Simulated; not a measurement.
# 216-atom supercell of zincblende BeSe

Aim: the perfect cell at several levels of theory (PBEsol, HSE06 and r²SCAN), as the reference that defects and stacks are counted from.

Method: density functional theory, PAW datasets, plane waves.

**1. Starting point**

216 atoms (108 Be, 108 Se); a = 15.386 Å, b = 15.386 Å, c = 15.386 Å, α = 90.00°, β = 90.00°, γ = 90.00°.

Plan of the steps: (2) PBEsol single point at the Γ point alone, on 1 × NVIDIA GB300 with 8 threads of Arm Neoverse-V2; (3) HSE06 single point at the Γ point alone, on 1 × NVIDIA GB300 with 8 threads of Arm Neoverse-V2; (4) r²SCAN single point at the Γ point alone, on 1 × NVIDIA GB300 with 8 threads of Arm Neoverse-V2.

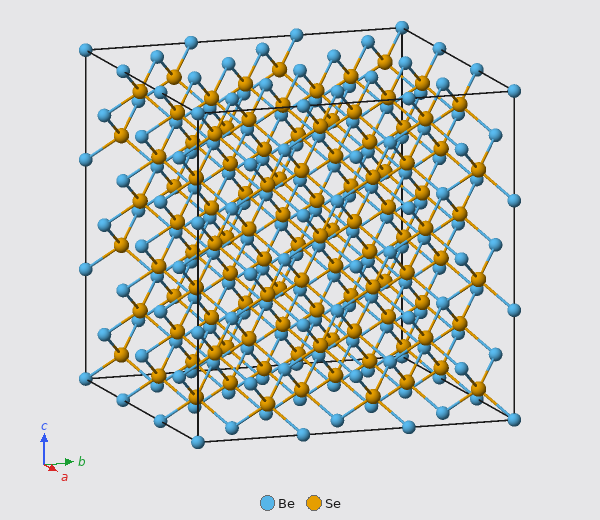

The starting cell, seen slightly off an axis (beryllium blue, selenium amber). Atoms on faces are repeated.

**2. PBEsol on the given atoms**

Input file in.yaml:

```yaml
crystal:
  lattice:
    - [15.386464, 0.000000, 0.000000]
    - [0.000000, 15.386464, 0.000000]
    - [0.000000, 0.000000, 15.386464]
  atoms:
    - { symbol: Be, position: [0.000000, 0.000000, 0.000000] }
    - { symbol: Be, position: [0.000000, 0.000000, 0.333333] }
    - { symbol: Be, position: [0.000000, 0.000000, 0.666667] }
    - { symbol: Be, position: [0.000000, 0.333333, 0.000000] }
    - { symbol: Be, position: [0.000000, 0.333333, 0.333333] }
    - { symbol: Be, position: [0.000000, 0.333333, 0.666667] }
    - { symbol: Be, position: [0.000000, 0.666667, 0.000000] }
    - { symbol: Be, position: [0.000000, 0.666667, 0.333333] }
    - { symbol: Be, position: [0.000000, 0.666667, 0.666667] }
    - { symbol: Be, position: [0.333333, 0.000000, 0.000000] }
    - { symbol: Be, position: [0.333333, 0.000000, 0.333333] }
    - { symbol: Be, position: [0.333333, 0.000000, 0.666667] }
    - { symbol: Be, position: [0.333333, 0.333333, 0.000000] }
    - { symbol: Be, position: [0.333333, 0.333333, 0.333333] }
    - { symbol: Be, position: [0.333333, 0.333333, 0.666667] }
    - { symbol: Be, position: [0.333333, 0.666667, 0.000000] }
    - { symbol: Be, position: [0.333333, 0.666667, 0.333333] }
    - { symbol: Be, position: [0.333333, 0.666667, 0.666667] }
    - { symbol: Be, position: [0.666667, 0.000000, 0.000000] }
    - { symbol: Be, position: [0.666667, 0.000000, 0.333333] }
    - { symbol: Be, position: [0.666667, 0.000000, 0.666667] }
    - { symbol: Be, position: [0.666667, 0.333333, 0.000000] }
    - { symbol: Be, position: [0.666667, 0.333333, 0.333333] }
    - { symbol: Be, position: [0.666667, 0.333333, 0.666667] }
    - { symbol: Be, position: [0.666667, 0.666667, 0.000000] }
    - { symbol: Be, position: [0.666667, 0.666667, 0.333333] }
    - { symbol: Be, position: [0.666667, 0.666667, 0.666667] }
    - { symbol: Be, position: [0.166667, 0.166667, 0.000000] }
    - { symbol: Be, position: [0.166667, 0.166667, 0.333333] }
    - { symbol: Be, position: [0.166667, 0.166667, 0.666667] }
    - { symbol: Be, position: [0.166667, 0.500000, 0.000000] }
    - { symbol: Be, position: [0.166667, 0.500000, 0.333333] }
    - { symbol: Be, position: [0.166667, 0.500000, 0.666667] }
    - { symbol: Be, position: [0.166667, 0.833333, 0.000000] }
    - { symbol: Be, position: [0.166667, 0.833333, 0.333333] }
    - { symbol: Be, position: [0.166667, 0.833333, 0.666667] }
    - { symbol: Be, position: [0.500000, 0.166667, 0.000000] }
    - { symbol: Be, position: [0.500000, 0.166667, 0.333333] }
    - { symbol: Be, position: [0.500000, 0.166667, 0.666667] }
    - { symbol: Be, position: [0.500000, 0.500000, 0.000000] }
    - { symbol: Be, position: [0.500000, 0.500000, 0.333333] }
    - { symbol: Be, position: [0.500000, 0.500000, 0.666667] }
    - { symbol: Be, position: [0.500000, 0.833333, 0.000000] }
    - { symbol: Be, position: [0.500000, 0.833333, 0.333333] }
    - { symbol: Be, position: [0.500000, 0.833333, 0.666667] }
    - { symbol: Be, position: [0.833333, 0.166667, 0.000000] }
    - { symbol: Be, position: [0.833333, 0.166667, 0.333333] }
    - { symbol: Be, position: [0.833333, 0.166667, 0.666667] }
    - { symbol: Be, position: [0.833333, 0.500000, 0.000000] }
    - { symbol: Be, position: [0.833333, 0.500000, 0.333333] }
    - { symbol: Be, position: [0.833333, 0.500000, 0.666667] }
    - { symbol: Be, position: [0.833333, 0.833333, 0.000000] }
    - { symbol: Be, position: [0.833333, 0.833333, 0.333333] }
    - { symbol: Be, position: [0.833333, 0.833333, 0.666667] }
    - { symbol: Be, position: [0.166667, 0.000000, 0.166667] }
    - { symbol: Be, position: [0.166667, 0.000000, 0.500000] }
    - { symbol: Be, position: [0.166667, 0.000000, 0.833333] }
    - { symbol: Be, position: [0.166667, 0.333333, 0.166667] }
    - { symbol: Be, position: [0.166667, 0.333333, 0.500000] }
    - { symbol: Be, position: [0.166667, 0.333333, 0.833333] }
    - { symbol: Be, position: [0.166667, 0.666667, 0.166667] }
    - { symbol: Be, position: [0.166667, 0.666667, 0.500000] }
    - { symbol: Be, position: [0.166667, 0.666667, 0.833333] }
    - { symbol: Be, position: [0.500000, 0.000000, 0.166667] }
    - { symbol: Be, position: [0.500000, 0.000000, 0.500000] }
    - { symbol: Be, position: [0.500000, 0.000000, 0.833333] }
    - { symbol: Be, position: [0.500000, 0.333333, 0.166667] }
    - { symbol: Be, position: [0.500000, 0.333333, 0.500000] }
    - { symbol: Be, position: [0.500000, 0.333333, 0.833333] }
    - { symbol: Be, position: [0.500000, 0.666667, 0.166667] }
    - { symbol: Be, position: [0.500000, 0.666667, 0.500000] }
    - { symbol: Be, position: [0.500000, 0.666667, 0.833333] }
    - { symbol: Be, position: [0.833333, 0.000000, 0.166667] }
    - { symbol: Be, position: [0.833333, 0.000000, 0.500000] }
    - { symbol: Be, position: [0.833333, 0.000000, 0.833333] }
    - { symbol: Be, position: [0.833333, 0.333333, 0.166667] }
    - { symbol: Be, position: [0.833333, 0.333333, 0.500000] }
    - { symbol: Be, position: [0.833333, 0.333333, 0.833333] }
    - { symbol: Be, position: [0.833333, 0.666667, 0.166667] }
    - { symbol: Be, position: [0.833333, 0.666667, 0.500000] }
    - { symbol: Be, position: [0.833333, 0.666667, 0.833333] }
    - { symbol: Be, position: [0.000000, 0.166667, 0.166667] }
    - { symbol: Be, position: [0.000000, 0.166667, 0.500000] }
    - { symbol: Be, position: [0.000000, 0.166667, 0.833333] }
    - { symbol: Be, position: [0.000000, 0.500000, 0.166667] }
    - { symbol: Be, position: [0.000000, 0.500000, 0.500000] }
    - { symbol: Be, position: [0.000000, 0.500000, 0.833333] }
    - { symbol: Be, position: [0.000000, 0.833333, 0.166667] }
    - { symbol: Be, position: [0.000000, 0.833333, 0.500000] }
    - { symbol: Be, position: [0.000000, 0.833333, 0.833333] }
    - { symbol: Be, position: [0.333333, 0.166667, 0.166667] }
    - { symbol: Be, position: [0.333333, 0.166667, 0.500000] }
    - { symbol: Be, position: [0.333333, 0.166667, 0.833333] }
    - { symbol: Be, position: [0.333333, 0.500000, 0.166667] }
    - { symbol: Be, position: [0.333333, 0.500000, 0.500000] }
    - { symbol: Be, position: [0.333333, 0.500000, 0.833333] }
    - { symbol: Be, position: [0.333333, 0.833333, 0.166667] }
    - { symbol: Be, position: [0.333333, 0.833333, 0.500000] }
    - { symbol: Be, position: [0.333333, 0.833333, 0.833333] }
    - { symbol: Be, position: [0.666667, 0.166667, 0.166667] }
    - { symbol: Be, position: [0.666667, 0.166667, 0.500000] }
    - { symbol: Be, position: [0.666667, 0.166667, 0.833333] }
    - { symbol: Be, position: [0.666667, 0.500000, 0.166667] }
    - { symbol: Be, position: [0.666667, 0.500000, 0.500000] }
    - { symbol: Be, position: [0.666667, 0.500000, 0.833333] }
    - { symbol: Be, position: [0.666667, 0.833333, 0.166667] }
    - { symbol: Be, position: [0.666667, 0.833333, 0.500000] }
    - { symbol: Be, position: [0.666667, 0.833333, 0.833333] }
    - { symbol: Se, position: [0.083333, 0.083333, 0.083333] }
    - { symbol: Se, position: [0.083333, 0.083333, 0.416667] }
    - { symbol: Se, position: [0.083333, 0.083333, 0.750000] }
    - { symbol: Se, position: [0.083333, 0.416667, 0.083333] }
    - { symbol: Se, position: [0.083333, 0.416667, 0.416667] }
    - { symbol: Se, position: [0.083333, 0.416667, 0.750000] }
    - { symbol: Se, position: [0.083333, 0.750000, 0.083333] }
    - { symbol: Se, position: [0.083333, 0.750000, 0.416667] }
    - { symbol: Se, position: [0.083333, 0.750000, 0.750000] }
    - { symbol: Se, position: [0.416667, 0.083333, 0.083333] }
    - { symbol: Se, position: [0.416667, 0.083333, 0.416667] }
    - { symbol: Se, position: [0.416667, 0.083333, 0.750000] }
    - { symbol: Se, position: [0.416667, 0.416667, 0.083333] }
    - { symbol: Se, position: [0.416667, 0.416667, 0.416667] }
    - { symbol: Se, position: [0.416667, 0.416667, 0.750000] }
    - { symbol: Se, position: [0.416667, 0.750000, 0.083333] }
    - { symbol: Se, position: [0.416667, 0.750000, 0.416667] }
    - { symbol: Se, position: [0.416667, 0.750000, 0.750000] }
    - { symbol: Se, position: [0.750000, 0.083333, 0.083333] }
    - { symbol: Se, position: [0.750000, 0.083333, 0.416667] }
    - { symbol: Se, position: [0.750000, 0.083333, 0.750000] }
    - { symbol: Se, position: [0.750000, 0.416667, 0.083333] }
    - { symbol: Se, position: [0.750000, 0.416667, 0.416667] }
    - { symbol: Se, position: [0.750000, 0.416667, 0.750000] }
    - { symbol: Se, position: [0.750000, 0.750000, 0.083333] }
    - { symbol: Se, position: [0.750000, 0.750000, 0.416667] }
    - { symbol: Se, position: [0.750000, 0.750000, 0.750000] }
    - { symbol: Se, position: [0.250000, 0.250000, 0.083333] }
    - { symbol: Se, position: [0.250000, 0.250000, 0.416667] }
    - { symbol: Se, position: [0.250000, 0.250000, 0.750000] }
    - { symbol: Se, position: [0.250000, 0.583333, 0.083333] }
    - { symbol: Se, position: [0.250000, 0.583333, 0.416667] }
    - { symbol: Se, position: [0.250000, 0.583333, 0.750000] }
    - { symbol: Se, position: [0.250000, 0.916667, 0.083333] }
    - { symbol: Se, position: [0.250000, 0.916667, 0.416667] }
    - { symbol: Se, position: [0.250000, 0.916667, 0.750000] }
    - { symbol: Se, position: [0.583333, 0.250000, 0.083333] }
    - { symbol: Se, position: [0.583333, 0.250000, 0.416667] }
    - { symbol: Se, position: [0.583333, 0.250000, 0.750000] }
    - { symbol: Se, position: [0.583333, 0.583333, 0.083333] }
    - { symbol: Se, position: [0.583333, 0.583333, 0.416667] }
    - { symbol: Se, position: [0.583333, 0.583333, 0.750000] }
    - { symbol: Se, position: [0.583333, 0.916667, 0.083333] }
    - { symbol: Se, position: [0.583333, 0.916667, 0.416667] }
    - { symbol: Se, position: [0.583333, 0.916667, 0.750000] }
    - { symbol: Se, position: [0.916667, 0.250000, 0.083333] }
    - { symbol: Se, position: [0.916667, 0.250000, 0.416667] }
    - { symbol: Se, position: [0.916667, 0.250000, 0.750000] }
    - { symbol: Se, position: [0.916667, 0.583333, 0.083333] }
    - { symbol: Se, position: [0.916667, 0.583333, 0.416667] }
    - { symbol: Se, position: [0.916667, 0.583333, 0.750000] }
    - { symbol: Se, position: [0.916667, 0.916667, 0.083333] }
    - { symbol: Se, position: [0.916667, 0.916667, 0.416667] }
    - { symbol: Se, position: [0.916667, 0.916667, 0.750000] }
    - { symbol: Se, position: [0.250000, 0.083333, 0.250000] }
    - { symbol: Se, position: [0.250000, 0.083333, 0.583333] }
    - { symbol: Se, position: [0.250000, 0.083333, 0.916667] }
    - { symbol: Se, position: [0.250000, 0.416667, 0.250000] }
    - { symbol: Se, position: [0.250000, 0.416667, 0.583333] }
    - { symbol: Se, position: [0.250000, 0.416667, 0.916667] }
    - { symbol: Se, position: [0.250000, 0.750000, 0.250000] }
    - { symbol: Se, position: [0.250000, 0.750000, 0.583333] }
    - { symbol: Se, position: [0.250000, 0.750000, 0.916667] }
    - { symbol: Se, position: [0.583333, 0.083333, 0.250000] }
    - { symbol: Se, position: [0.583333, 0.083333, 0.583333] }
    - { symbol: Se, position: [0.583333, 0.083333, 0.916667] }
    - { symbol: Se, position: [0.583333, 0.416667, 0.250000] }
    - { symbol: Se, position: [0.583333, 0.416667, 0.583333] }
    - { symbol: Se, position: [0.583333, 0.416667, 0.916667] }
    - { symbol: Se, position: [0.583333, 0.750000, 0.250000] }
    - { symbol: Se, position: [0.583333, 0.750000, 0.583333] }
    - { symbol: Se, position: [0.583333, 0.750000, 0.916667] }
    - { symbol: Se, position: [0.916667, 0.083333, 0.250000] }
    - { symbol: Se, position: [0.916667, 0.083333, 0.583333] }
    - { symbol: Se, position: [0.916667, 0.083333, 0.916667] }
    - { symbol: Se, position: [0.916667, 0.416667, 0.250000] }
    - { symbol: Se, position: [0.916667, 0.416667, 0.583333] }
    - { symbol: Se, position: [0.916667, 0.416667, 0.916667] }
    - { symbol: Se, position: [0.916667, 0.750000, 0.250000] }
    - { symbol: Se, position: [0.916667, 0.750000, 0.583333] }
    - { symbol: Se, position: [0.916667, 0.750000, 0.916667] }
    - { symbol: Se, position: [0.083333, 0.250000, 0.250000] }
    - { symbol: Se, position: [0.083333, 0.250000, 0.583333] }
    - { symbol: Se, position: [0.083333, 0.250000, 0.916667] }
    - { symbol: Se, position: [0.083333, 0.583333, 0.250000] }
    - { symbol: Se, position: [0.083333, 0.583333, 0.583333] }
    - { symbol: Se, position: [0.083333, 0.583333, 0.916667] }
    - { symbol: Se, position: [0.083333, 0.916667, 0.250000] }
    - { symbol: Se, position: [0.083333, 0.916667, 0.583333] }
    - { symbol: Se, position: [0.083333, 0.916667, 0.916667] }
    - { symbol: Se, position: [0.416667, 0.250000, 0.250000] }
    - { symbol: Se, position: [0.416667, 0.250000, 0.583333] }
    - { symbol: Se, position: [0.416667, 0.250000, 0.916667] }
    - { symbol: Se, position: [0.416667, 0.583333, 0.250000] }
    - { symbol: Se, position: [0.416667, 0.583333, 0.583333] }
    - { symbol: Se, position: [0.416667, 0.583333, 0.916667] }
    - { symbol: Se, position: [0.416667, 0.916667, 0.250000] }
    - { symbol: Se, position: [0.416667, 0.916667, 0.583333] }
    - { symbol: Se, position: [0.416667, 0.916667, 0.916667] }
    - { symbol: Se, position: [0.750000, 0.250000, 0.250000] }
    - { symbol: Se, position: [0.750000, 0.250000, 0.583333] }
    - { symbol: Se, position: [0.750000, 0.250000, 0.916667] }
    - { symbol: Se, position: [0.750000, 0.583333, 0.250000] }
    - { symbol: Se, position: [0.750000, 0.583333, 0.583333] }
    - { symbol: Se, position: [0.750000, 0.583333, 0.916667] }
    - { symbol: Se, position: [0.750000, 0.916667, 0.250000] }
    - { symbol: Se, position: [0.750000, 0.916667, 0.583333] }
    - { symbol: Se, position: [0.750000, 0.916667, 0.916667] }
kpoints:
  mp_grid: { grid: [1, 1, 1] }
hamiltonian:
  xc: pbesol
scf:
  occupations: { method: fermi_dirac, width: 0.01 }
output:
  forces: true
  eigenvalues: true
  stress: true
  populations: true
  eigenstates: { kpoints: [[0, 0, 0]], e_range: [-6.0, 6.0], localisation: true }
```

The log of this run was not kept. Its report gave:

```
                   item            value
            plane waves            71327
               k points                1
                  bands             1188
              electrons             1944
         SCF iterations                8
       free energy (eV)     -595744.9553
E at zero smearing (eV)     -595744.9553
      Fermi energy (eV)            8.244
   largest force (eV/Å)  0.000 on atom 1
         pressure (GPa)             0.05
```

It took 16 s on 1 × NVIDIA GB300 with 8 threads of Arm Neoverse-V2, shared host; peak host memory 4.4 GiB.

Top filled level 7.012 eV, lowest empty level 9.476 eV: 2.46 eV apart at the Γ point alone.

The states next to the gap (eigenstates.tsv), from the top filled level:

```csv
level (eV),spin,filling,atoms sharing it,main element,its share,largest atom
-0.48,both,2.00,119.6,Se,0.73,–
-0.48,both,2.00,125.1,Se,0.73,–
0.00,both,2.00,165.5,Se,0.78,–
0.00,both,2.00,165.5,Se,0.78,–
0.00,both,2.00,165.5,Se,0.78,–
2.46,both,0.00,197.3,Be,0.65,–
2.46,both,0.00,197.4,Be,0.65,–
2.46,both,0.00,198.2,Be,0.65,–
```

**3. HSE06 single point**

in.yaml: that of step 2 with these lines changed.

```diff
@@ -225,3 +225,3 @@
 hamiltonian:
-  xc: pbesol
+  xc: hse06
 scf:
@@ -231,3 +231,2 @@
   eigenvalues: true
-  stress: true
   populations: true
```

From the report of the run (the log itself wasn't saved):

```
                   item            value
            plane waves            71327
               k points                1
                  bands             1188
              electrons             1944
         SCF iterations               15
   outer exchange loops                3
       free energy (eV)     -601044.3365
E at zero smearing (eV)     -601044.3365
      Fermi energy (eV)            8.244
   largest force (eV/Å)  0.000 on atom 1
```

Wall time 9.7 min (1 × NVIDIA GB300 with 8 threads of Arm Neoverse-V2, shared host); peak host memory 21 GiB.

Top filled level 6.521 eV, lowest empty level 9.967 eV: 3.45 eV apart at the Γ point alone.

The states next to the gap (eigenstates.tsv), from the top filled level:

```
level (eV)  spin  filling  atoms sharing it  main element  its share  largest atom
     -0.52  both     2.00             125.0            Se       0.73             –
     -0.52  both     2.00             130.1            Se       0.73             –
      0.00  both     2.00             166.5            Se       0.77             –
      0.00  both     2.00             166.5            Se       0.77             –
      0.00  both     2.00             166.5            Se       0.77             –
      3.45  both     0.00             197.6            Be       0.64             –
      3.45  both     0.00             197.8            Be       0.64             –
      3.45  both     0.00             197.8            Be       0.64             –
```

**4. r²SCAN on the same atoms**

in.yaml: that of step 3 with these lines changed.

```diff
@@ -225,3 +225,3 @@
 hamiltonian:
-  xc: hse06
+  xc: r2scan
 scf:
```

From the report of the run (the log itself wasn't saved):

```
                   item            value
            plane waves            92349
               k points                1
                  bands             1188
              electrons             1944
         SCF iterations                8
       free energy (eV)     -601919.9892
E at zero smearing (eV)     -601919.9892
      Fermi energy (eV)            8.395
   largest force (eV/Å)  0.000 on atom 1
```

Run time: 24 s. Hardware: 1 × NVIDIA GB300 with 8 threads of Arm Neoverse-V2, shared host; peak host memory 9.1 GiB.

Top filled level 6.853 eV, lowest empty level 9.936 eV: 3.08 eV apart at the Γ point alone.

The states next to the gap (eigenstates.tsv), from the top filled level:

| level (eV) | spin | filling | atoms sharing it | main element | its share | largest atom |
| --- | --- | --- | --- | --- | --- | --- |
| -0.49 | both | 2.00 | 121.0 | Se | 0.74 | – |
| -0.49 | both | 2.00 | 131.5 | Se | 0.74 | – |
| 0.00 | both | 2.00 | 164.8 | Se | 0.78 | – |
| 0.00 | both | 2.00 | 164.8 | Se | 0.78 | – |
| 0.00 | both | 2.00 | 164.8 | Se | 0.78 | – |
| 3.08 | both | 0.00 | 199.9 | Be | 0.64 | – |
| 3.08 | both | 0.00 | 199.9 | Be | 0.64 | – |
| 3.08 | both | 0.00 | 200.1 | Be | 0.64 | – |

**5. What came out**

```
 level           time  top filled to lowest empty (eV)  energy (eV/atom)  pressure (GPa)
PBEsol     16 s (GPU)                             2.46        -2758.0785            0.05
 HSE06  9.7 min (GPU)                             3.45        -2782.6127               -
r²SCAN     24 s (GPU)                             3.08        -2786.6666               -
```

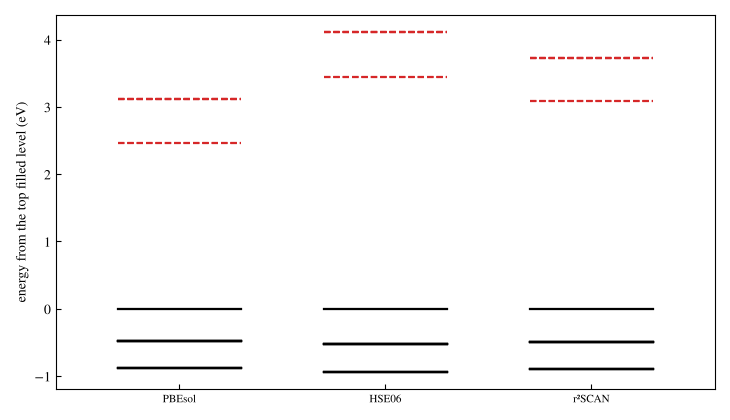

Levels near the gap by PBEsol, HSE06, r²SCAN: filled black, empty red and dashed.

**In words.** At the same k points, PBEsol gives a spacing 0.98 eV smaller and r²SCAN gives a spacing 0.36 eV smaller than the 3.45 eV of HSE06. Exact exchange costs time: HSE06 ran about 36 times as long as PBEsol on the same kind of device. No spin–orbit coupling is included; with elements this heavy it would shift the edges. With one k point the spacing samples only the states that fold onto it, so it can exceed the gap over the zone.
